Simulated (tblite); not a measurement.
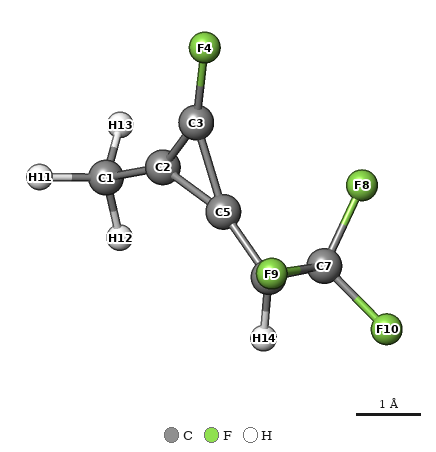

Starting structure of C6H4F4. The picture is a ball-and-stick view, seen from a free direction.

Theory: tblite, GFN2-xTB geometry optimisation, gas phase.

```xyz
14

C     2.6913   -0.1878    0.1234
C     1.2863    0.3602   -0.0273
C     0.4378    1.3304   -0.2134
F     0.1408    2.6584   -0.4629
C    -0.1232   -0.0039    0.0025
C    -1.1692   -0.8057    0.0949
C    -2.5410   -0.2540   -0.0489
F    -2.5667    0.9876    0.5886
F    -2.7760   -0.1519   -1.4053
F    -3.4703   -1.1137    0.5245
H     3.1347   -0.1685   -0.8906
H     2.6931   -1.2156    0.5397
H     3.2442    0.4364    0.8670
H    -0.9826   -1.8724    0.2854
```

Q: What does the optimiser find from here?

A: The energy falls by 0.618 eV in 91 geometry steps. The largest moves after the best rigid fit, 0.70 Å, are those of F4 and H13. By element the largest moves are F 0.70 Å, H 0.70 Å, C 0.35 Å. Among the contacts that change: C3–F4 1.383 → 1.308 Å, C7–F8 1.396 → 1.340 Å, C1–C2 1.516 → 1.462 Å, C7–F10 1.390 → 1.350 Å. Bond angles that change, for instance: C7–C6–H14 122.3° → 115.0°, C6–C7–F9 106.2° → 112.4°, F8–C7–F9 112.3° → 106.3°. Among other motions, torsion angles change about C1–C2 by about 50°, C6–C7 by about 35°.

Final geometry:

```xyz
14

C     2.6836   -0.1752    0.1187
C     1.3268    0.3682    0.0981
C     0.4662    1.3782    0.1357
F     0.2612    2.6663    0.2275
C    -0.1012    0.0726    0.0047
C    -1.1159   -0.7632   -0.1121
C    -2.5279   -0.2961   -0.1542
F    -2.6535    1.0316   -0.0240
F    -3.1438   -0.6241   -1.3109
F    -3.2835   -0.8475    0.8192
H     2.8673   -0.7329   -0.7994
H     2.7869   -0.8689    0.9527
H     3.4197    0.6196    0.2139
H    -0.9865   -1.8292   -0.1922
```

After the run, drawn alike:

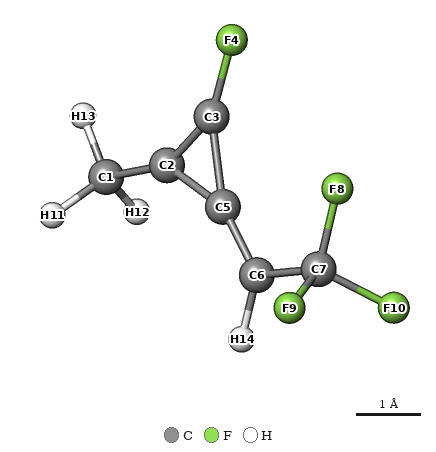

Timing: the GFN2-xTB geometry optimisation behind this (14 atoms in its input) took 0.55 s of wall time on one thread of Arm Neoverse V1, with a peak memory of 0.18 GiB. The host was shared with other jobs.
